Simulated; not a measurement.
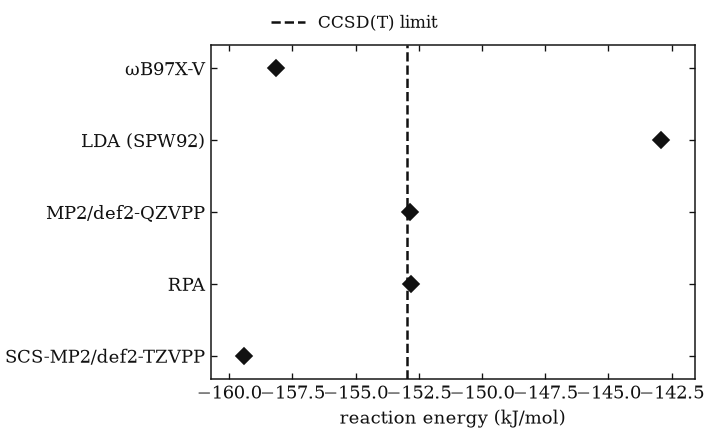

Electronic reaction energy of CH₉NOSi₂ (C[SiH](N)[SiH2]O) + HF (F) → Si₂NH₆OF (N[SiH](F)[SiH2]O) + CH₄ (C) (SMILES in brackets) at several levels (functionals in def2-TZVPP unless a basis is named), isolated molecules at PBE0-D4 triple-zeta geometries, minima by their frequencies, no zero-point or thermal terms. The line is frozen-core CCSD(T) at the basis limit (MP2 extrapolated from triple and quadruple zeta, plus CCSD(T) less MP2 in a smaller set). RPA holds a correlation term that converges slowly with the basis, so part of the distance to the limit is basis error. The distance of MP2/def2-QZVPP and SCS-MP2/def2-TZVPP to the limit includes basis error.

**What range do the values span, the line included?**

From −159.4 kJ/mol (SCS-MP2/def2-TZVPP) to −142.9 kJ/mol (LDA (SPW92)).

**Give the values.**

| level | kJ/mol | less CCSD(T) limit |
| --- | --- | --- |
| ωB97X-V | −158.1 | −5.2 |
| LDA (SPW92) | −142.9 | 10.1 |
| MP2/def2-QZVPP | −152.8 | 0.1 |
| RPA | −152.8 | 0.1 |
| SCS-MP2/def2-TZVPP | −159.4 | −6.4 |
| CCSD(T) limit | −153.0 | 0.0 |

Known limits of this run: one conformer of each flexible molecule.
